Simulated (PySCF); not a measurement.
**Run report: CH3 (charge +1), geometry relaxation**

CH3, charge +1, computed with SVWN5/def2-SVP, RKS (PySCF 2.14.0).

The atoms were displaced at random from an optimised geometry. The geometry is that of the parent species in another charge or spin state.

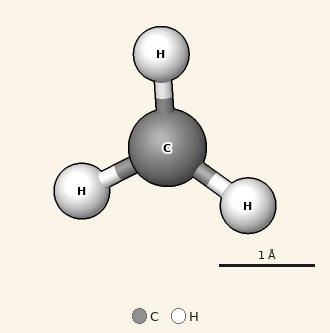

Figure 1. The structure as given in the input (ball-and-stick view, seen at a tilt).

Input file (calc.py):
```python
from pyscf import gto, dft, symm
from pyscf.hessian import thermo
from pyscf.geomopt.geometric_solver import kernel as optimise

mol = gto.Mole()
mol.atom = '''
C     -0.041204    -0.002298     0.028963
H      0.068882     0.877192     0.580343
H     -0.875257    -0.186347    -0.597855
H      0.805652    -0.712268    -0.000124
'''
mol.max_memory = 1860
mol.charge = 1
mol.spin = 0
mol.verbose = 3
mol.basis = 'def2-svp'
mol.build()

mf = dft.RKS(mol)
mf.xc = 'svwn'
mf.conv_tol = 1e-10
mf.grids.level = 4
mf = mf.newton()
converged, mol_eq = optimise(mf, maxsteps=80)
print('converged:', converged)
print(mol_eq.tostring())

mf.reset(mol_eq)
mol = mol_eq
mf.kernel()
etot = mf.e_tot
print(f'total energy: {etot:.8f} hartree')
hess = mf.Hessian().kernel()
modes = thermo.harmonic_analysis(mol, hess)
thermo.dump_normal_mode(mol, modes)
symm.geom.TOLERANCE = 1e-3  # for the symmetry number
th = thermo.thermo(mf, modes['freq_au'], 298.15, 101325)
thermo.dump_thermo(mol, th)
```

Launched with:
```bash
OMP_NUM_THREADS=1 python calc.py
```

The program's output:
```
#|     Arguments passed to driver run_optimizer():      |#
customengine              <pyscf.geomopt.geometric_solver.PySCFEngine object>
maxiter                   80
----------------------------------------------------------
Custom engine selected.
Bonds will be generated from interatomic distances less than 1.20 times sum of covalent radii
12 internal coordinates being used (instead of 12 Cartesians)
Internal coordinate system (atoms numbered from 1):
Distance 1-2
Distance 1-3
Distance 1-4
Angle 2-1-4
Angle 3-1-4
Out-of-Plane 1-2-3-4
Translation-X 1-4
Translation-Y 1-4
Translation-Z 1-4
Rotation-A 1-4
Rotation-B 1-4
Rotation-C 1-4
<class 'geometric.internal.Distance'> : 3
<class 'geometric.internal.Angle'> : 2
<class 'geometric.internal.OutOfPlane'> : 1
<class 'geometric.internal.TranslationX'> : 1
<class 'geometric.internal.TranslationY'> : 1
<class 'geometric.internal.TranslationZ'> : 1
<class 'geometric.internal.RotationA'> : 1
<class 'geometric.internal.RotationB'> : 1
<class 'geometric.internal.RotationC'> : 1
> ===== Optimization Info: ====
> Job type: Energy minimization
> Maximum number of optimization cycles: 80
> Initial / maximum trust radius (Angstrom): 0.100 / 0.300
> Convergence Criteria:
> Will converge when all 5 criteria are reached:
>  |Delta-E| < 1.00e-06
>  RMS-Grad  < 3.00e-04
>  Max-Grad  < 4.50e-04
>  RMS-Disp  < 1.20e-03
>  Max-Disp  < 1.80e-03
> === End Optimization Info ===

Geometry optimization cycle 1
Cartesian coordinates (Angstrom)
 Atom        New coordinates             dX        dY        dZ
   C  -0.041204  -0.002298   0.028963    0.000000  0.000000  0.000000
   H   0.068882   0.877192   0.580343    0.000000  0.000000  0.000000
   H  -0.875257  -0.186347  -0.597855    0.000000  0.000000  0.000000
   H   0.805652  -0.712268  -0.000124    0.000000  0.000000  0.000000

WARN: Mole.unit (angstrom) is changed to Bohr

converged SCF energy = -39.0204046955677
--------------- SecondOrderRKS_Scanner gradients ---------------
         x                y                z
0 C    -0.0319566417     0.0320610256     0.0155144917
1 H    -0.0009742764    -0.0466565966    -0.0329001669
2 H     0.0370047568     0.0071386502     0.0206527200
3 H    -0.0040738220     0.0074569548    -0.0032670060
----------------------------------------------
cycle 1: E = -39.0204046956  dE = -39.0204  norm(grad) = 0.0864856
Step    0 : Gradient = 4.324e-02/5.710e-02 (rms/max) Energy = -39.0204046956
Hessian Eigenvalues: 4.50000e-02 5.00000e-02 5.00000e-02 ... 3.30842e-01 3.85969e-01 4.07395e-01

Geometry optimization cycle 2
Cartesian coordinates (Angstrom)
 Atom        New coordinates             dX        dY        dZ
   C   0.037503   0.030076  -0.067882    0.078707  0.032374 -0.096845
   H   0.031091   0.902745   0.630145   -0.037791  0.025553  0.049802
   H  -0.930934  -0.193948  -0.579005   -0.055677 -0.007601  0.018850
   H   0.820412  -0.762595   0.028067    0.014760 -0.050327  0.028191
converged SCF energy = -39.0226125947525
--------------- SecondOrderRKS_Scanner gradients ---------------
         x                y                z
0 C     0.0192162824     0.0149229043    -0.0286291408
1 H    -0.0082612790    -0.0070649624     0.0071995969
2 H    -0.0046249350    -0.0028269441     0.0118430303
3 H    -0.0063299534    -0.0050309021     0.0095865490
----------------------------------------------
cycle 2: E = -39.0226125948  dE = -0.0022079  norm(grad) = 0.0436864
Step    1 : Displace = 8.403e-02/1.289e-01 (rms/max) Trust = 1.000e-01 (=) Grad = 2.184e-02/3.757e-02 (rms/max) E (change) = -39.0226125948 (-2.208e-03) Quality = 0.261
Hessian Eigenvalues: 5.00000e-02 5.00000e-02 5.00000e-02 ... 3.14387e-01 3.38733e-01 3.94779e-01

Geometry optimization cycle 3
Cartesian coordinates (Angstrom)
 Atom        New coordinates             dX        dY        dZ
   C  -0.038848  -0.042547   0.055365   -0.076351 -0.072623  0.123247
   H   0.088140   0.968138   0.629334    0.057049  0.065394 -0.000811
   H  -0.934882  -0.206488  -0.660527   -0.003948 -0.012541 -0.081523
   H   0.843659  -0.742829  -0.012849    0.023247  0.019766 -0.040916
converged SCF energy = -39.0224547340589
--------------- SecondOrderRKS_Scanner gradients ---------------
         x                y                z
0 C    -0.0032052444    -0.0277641357     0.0210077565
1 H     0.0078108248     0.0266855978     0.0067679311
2 H    -0.0121885322    -0.0001356497    -0.0204349203
3 H     0.0075830417     0.0012144435    -0.0073408086
----------------------------------------------
cycle 3: E = -39.0224547341  dE = 0.000157861  norm(grad) = 0.0521576
Step    2 : Displace = 1.040e-01/1.621e-01 (rms/max) Trust = 1.000e-01 (=) Grad = 2.608e-02/3.496e-02 (rms/max) E (change) = -39.0224547341 (+1.579e-04) Quality = -0.016
Hessian Eigenvalues: 5.00000e-02 5.00000e-02 5.00000e-02 ... 2.91512e-01 3.33895e-01 3.94618e-01

Geometry optimization cycle 4
Cartesian coordinates (Angstrom)
 Atom        New coordinates             dX        dY        dZ
   C  -0.030657   0.006804   0.006722    0.008190  0.049351 -0.048643
   H   0.093088   0.925476   0.635105    0.004948 -0.042662  0.005771
   H  -0.916887  -0.226426  -0.634001    0.017994 -0.019937  0.026526
   H   0.812524  -0.729585   0.003499   -0.031134  0.013243  0.016347
converged SCF energy = -39.0265662868452
--------------- SecondOrderRKS_Scanner gradients ---------------
         x                y                z
0 C    -0.0086613903     0.0047700509     0.0010983806
1 H     0.0055596575    -0.0004110011     0.0018292132
2 H     0.0025999303    -0.0045439302    -0.0023523381
3 H     0.0005016965     0.0001846610    -0.0005752406
----------------------------------------------
cycle 4: E = -39.0265662868  dE = -0.00411155  norm(grad) = 0.0129214
Step    3 : Displace = 4.895e-02/6.979e-02 (rms/max) Trust = 5.000e-02 (-) Grad = 6.461e-03/9.949e-03 (rms/max) E (change) = -39.0265662868 (-4.112e-03) Quality = 0.937
Hessian Eigenvalues: 5.00000e-02 5.00000e-02 5.00000e-02 ... 3.22714e-01 3.38714e-01 3.94563e-01

Geometry optimization cycle 5
Cartesian coordinates (Angstrom)
 Atom        New coordinates             dX        dY        dZ
   C  -0.004830  -0.009412   0.002000    0.025827 -0.016216 -0.004722
   H   0.047361   0.916049   0.606703   -0.045727 -0.009427 -0.028402
   H  -0.917098  -0.181720  -0.603906   -0.000211  0.044706  0.030096
   H   0.832639  -0.748640   0.006527    0.020115 -0.019054  0.003028
converged SCF energy = -39.0269371908348
--------------- SecondOrderRKS_Scanner gradients ---------------
         x                y                z
0 C    -0.0011523208     0.0025403591     0.0002300639
1 H    -0.0025914900    -0.0056153821    -0.0046728771
2 H     0.0040285149     0.0029513137     0.0042784714
3 H    -0.0002848048     0.0001236416     0.0001643925
----------------------------------------------
cycle 5: E = -39.0269371908  dE = -0.000370904  norm(grad) = 0.0105492
Step    4 : Displace = 4.364e-02/5.446e-02 (rms/max) Trust = 7.071e-02 (+) Grad = 5.275e-03/7.751e-03 (rms/max) E (change) = -39.0269371908 (-3.709e-04) Quality = 0.446
Hessian Eigenvalues: 5.00000e-02 5.00000e-02 5.00000e-02 ... 3.14637e-01 3.41823e-01 3.94649e-01

Geometry optimization cycle 6
Cartesian coordinates (Angstrom)
 Atom        New coordinates             dX        dY        dZ
   C  -0.011008  -0.006151   0.003404   -0.006178  0.003261  0.001404
   H   0.062305   0.924534   0.619318    0.014944  0.008485  0.012615
   H  -0.921813  -0.197127  -0.616874   -0.004715 -0.015407 -0.012968
   H   0.828590  -0.744978   0.005475   -0.004049  0.003662 -0.001052
converged SCF energy = -39.0271629297972
--------------- SecondOrderRKS_Scanner gradients ---------------
         x                y                z
0 C    -0.0002184814    -0.0001125758     0.0002192553
1 H     0.0001201271     0.0002276087     0.0000707793
2 H    -0.0000966309    -0.0000378175    -0.0002128386
3 H     0.0001948783    -0.0000773196    -0.0000771288
----------------------------------------------
cycle 6: E = -39.0271629298  dE = -0.000225739  norm(grad) = 0.000534508
Step    5 : Displace = 1.552e-02/2.126e-02 (rms/max) Trust = 7.071e-02 (=) Grad = 2.673e-04/3.294e-04 (rms/max) E (change) = -39.0271629298 (-2.257e-04) Quality = 0.955
Hessian Eigenvalues: 5.00000e-02 5.00000e-02 5.00000e-02 ... 3.22219e-01 3.41027e-01 3.94625e-01

Geometry optimization cycle 7
Cartesian coordinates (Angstrom)
 Atom        New coordinates             dX        dY        dZ
   C  -0.010515  -0.005958   0.002874    0.000494  0.000193 -0.000530
   H   0.061846   0.924126   0.619126   -0.000459 -0.000408 -0.000192
   H  -0.921687  -0.196857  -0.616330    0.000126  0.000270  0.000544
   H   0.828434  -0.745028   0.005651   -0.000156 -0.000051  0.000176
converged SCF energy = -39.0271635128079
--------------- SecondOrderRKS_Scanner gradients ---------------
         x                y                z
0 C    -0.0000094381    -0.0000093311     0.0000220377
1 H     0.0000066222     0.0000047893    -0.0000043402
2 H    -0.0000053925     0.0000016726    -0.0000128555
3 H     0.0000081007     0.0000027653    -0.0000047750
----------------------------------------------
cycle 7: E = -39.0271635128  dE = -5.83011e-07  norm(grad) = 3.2259e-05
```

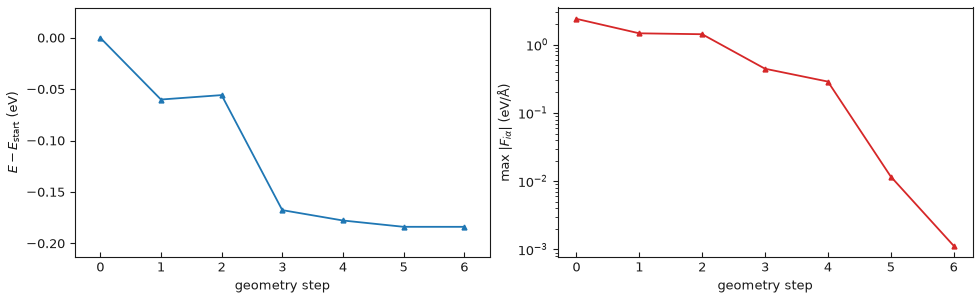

Figure 2. Progress of the relaxation, step by step (steps are counted from 0).

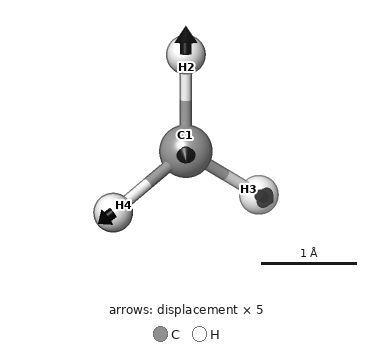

Figure 3. The starting structure with the displacements as black arrows, magnified 5 times (ball-and-stick view, seen at a tilt). The two geometries are laid on each other by the best rigid fit. After 6 geometry steps the energy has fallen by 0.184 eV. The largest force component goes from 2.4 to 0.0011 eV/Å. The atom that moves furthest after the best rigid fit is H2 (0.061 Å). Largest moves by element: H 0.061 Å, C 0.040 Å. Among the contacts that change: C1–H2 1.044 → 1.118 Å, C1–H3 1.059 → 1.118 Å, C1–H4 1.105 → 1.118 Å. Among the angles that change: H2–C1–H3 122.8° → 120.0°. (Atoms are counted from 1 in the order of the input.)

```
Step    6 : Displace = 5.955e-04/7.479e-04 (rms/max) Trust = 1.000e-01 (+) Grad = 1.613e-05/2.573e-05 (rms/max) E (change) = -39.0271635128 (-5.830e-07) Quality = 1.055
Hessian Eigenvalues: 5.00000e-02 5.00000e-02 5.00000e-02 ... 3.22219e-01 3.41027e-01 3.94625e-01
Converged! =D

converged: True
C          -0.01051465       -0.00595802        0.00287397
H           0.06184553        0.92412618        0.61912597
H          -0.92168673       -0.19685659       -0.61633020
H           0.82843396       -0.74502844        0.00565053
converged SCF energy = -39.0271635128087
total energy: -39.02716351 hartree
Mode                                 0                   1                   2
Irrep
Freq [cm^-1]                     1301.8638           1301.8835           1332.4198
Reduced mass [au]                   1.0965              1.0965              1.2357
Force const [Dyne/A]                1.0949              1.0950              1.2925
Char temp [K]                    1873.0922           1873.1205           1917.0555
Normal mode                   x     y     z       x     y     z       x     y     z
       0   C                 0.05 -0.07 -0.02   -0.06 -0.03 -0.05    0.05  0.06 -0.10
       1   H                -0.45  0.08 -0.20    0.53 -0.22  0.16   -0.22 -0.25  0.40
       2   H                -0.29  0.66  0.25   -0.13  0.10 -0.01   -0.22 -0.25  0.40
       3   H                 0.20  0.10  0.17    0.34  0.44  0.46   -0.22 -0.25  0.40
Mode                                 3                   4                   5
Irrep
Freq [cm^-1]                     2917.7781           3133.5309           3133.5701
Reduced mass [au]                   1.0080              1.1244              1.1244
Force const [Dyne/A]                5.0561              6.5051              6.5052
Char temp [K]                    4198.0330           4508.4534           4508.5097
Normal mode                   x     y     z       x     y     z       x     y     z
       0   C                -0.00 -0.00 -0.00   -0.08 -0.02 -0.05    0.04 -0.08 -0.03
       1   H                -0.04 -0.48 -0.32    0.03  0.31  0.21    0.04  0.55  0.37
       2   H                 0.47  0.10  0.32    0.62  0.13  0.42    0.00  0.01  0.00
       3   H                -0.43  0.38 -0.00    0.29 -0.25  0.00   -0.49  0.44 -0.00
temperature 298.1500 [K]
pressure 101325.00 [Pa]
Rotational constants [GHz] 267.39011 267.37150 133.69040
Symmetry number 6
Zero-point energy (ZPE) 0.02989 [Eh]   78481.285 [J/mol]
                           tot       elec      trans        rot        vib
Entropy [J/mol/K]       187.322      0.000    142.549     44.446      0.327
Cv [J/mol/K]             26.733      0.000     12.472     12.472      1.790
Cp [J/mol/K]             35.047      0.000     20.786     12.472      1.790
Internal energy [J/mol]                      3718.434   3718.434  78565.399
Internal energy [Eh]   -38.99441  -39.02716
Enthalpy [J/mol]                             6197.391   3718.434  78565.399
Enthalpy [Eh]          -38.99346
Gibbs free energy [J/mol]                  -36303.549  -9533.150  78468.006
Gibbs free energy [Eh] -39.01473
```

Trajectory as extended XYZ (Å, eV, eV/Å), 7 frames, from step=0 to step=6:
```
4
Properties=species:S:1:pos:R:3:forces:R:3 step=0 energy=-1061.79930
C    -0.0412   -0.0023    0.0290    1.6433  -1.6486  -0.7978
H     0.0689    0.8772    0.5803    0.0501   2.3992   1.6918
H    -0.8753   -0.1863   -0.5979   -1.9029  -0.3671  -1.0620
H     0.8057   -0.7123   -0.0001    0.2095  -0.3835   0.1680
4
Properties=species:S:1:pos:R:3:forces:R:3 step=1 energy=-1061.85938
C     0.0375    0.0301   -0.0679   -0.9881  -0.7674   1.4722
H     0.0311    0.9027    0.6301    0.4248   0.3633  -0.3702
H    -0.9309   -0.1939   -0.5790    0.2378   0.1454  -0.6090
H     0.8204   -0.7626    0.0281    0.3255   0.2587  -0.4930
4
Properties=species:S:1:pos:R:3:forces:R:3 step=2 energy=-1061.85509
C    -0.0388   -0.0425    0.0554    0.1648   1.4277  -1.0803
H     0.0881    0.9681    0.6293   -0.4016  -1.3722  -0.3480
H    -0.9349   -0.2065   -0.6605    0.6268   0.0070   1.0508
H     0.8437   -0.7428   -0.0128   -0.3899  -0.0624   0.3775
4
Properties=species:S:1:pos:R:3:forces:R:3 step=3 energy=-1061.96697
C    -0.0307    0.0068    0.0067    0.4454  -0.2453  -0.0565
H     0.0931    0.9255    0.6351   -0.2859   0.0211  -0.0941
H    -0.9169   -0.2264   -0.6340   -0.1337   0.2337   0.1210
H     0.8125   -0.7296    0.0035   -0.0258  -0.0095   0.0296
4
Properties=species:S:1:pos:R:3:forces:R:3 step=4 energy=-1061.97706
C    -0.0048   -0.0094    0.0020    0.0593  -0.1306  -0.0118
H     0.0474    0.9160    0.6067    0.1333   0.2888   0.2403
H    -0.9171   -0.1817   -0.6039   -0.2072  -0.1518  -0.2200
H     0.8326   -0.7486    0.0065    0.0146  -0.0064  -0.0085
4
Properties=species:S:1:pos:R:3:forces:R:3 step=5 energy=-1061.98320
C    -0.0110   -0.0062    0.0034    0.0112   0.0058  -0.0113
H     0.0623    0.9245    0.6193   -0.0062  -0.0117  -0.0036
H    -0.9218   -0.1971   -0.6169    0.0050   0.0019   0.0109
H     0.8286   -0.7450    0.0055   -0.0100   0.0040   0.0040
4
Properties=species:S:1:pos:R:3:forces:R:3 step=6 energy=-1061.98322
C    -0.0105   -0.0060    0.0029    0.0005   0.0005  -0.0011
H     0.0618    0.9241    0.6191   -0.0003  -0.0002   0.0002
H    -0.9217   -0.1969   -0.6163    0.0003  -0.0001   0.0007
H     0.8284   -0.7450    0.0057   -0.0004  -0.0001   0.0002
```

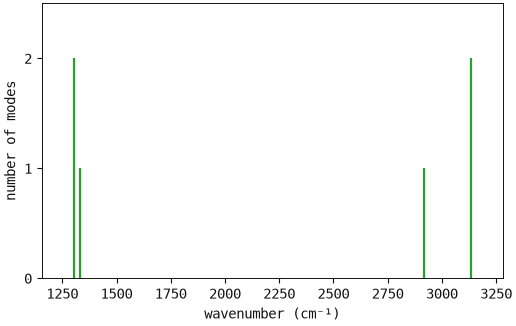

Figure 4. Harmonic vibrational wavenumbers from the force constants; neighbouring modes closer than 8 cm⁻¹ are counted in one stick. 6 modes from 1302 to 3134 cm⁻¹, none imaginary.

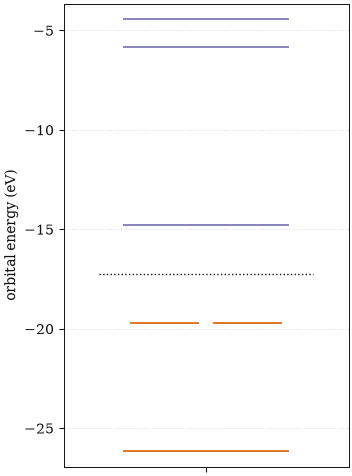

Figure 5. Orbital energies near the frontier; the dotted line parts filled from empty levels, and levels within 0.02 eV of each other stand side by side. Highest filled −19.71 eV, lowest empty −14.80 eV, 4.91 eV apart.

Summary:

| quantity | value |
| --- | --- |
| outcome | converged |
| total energy | −39.027164 hartree |
| basis functions | 29 |
| HOMO | −19.71 eV |
| LUMO | −14.80 eV |
| zero-point energy | 0.029892 hartree |
| wavenumbers, lowest and highest | 1302 and 3134 cm⁻¹ |
| hardware | 1 thread of Arm Neoverse V2, 24 GiB of memory available, shared host |
| wall time | 11 s |
| peak memory | 0.32 GiB |
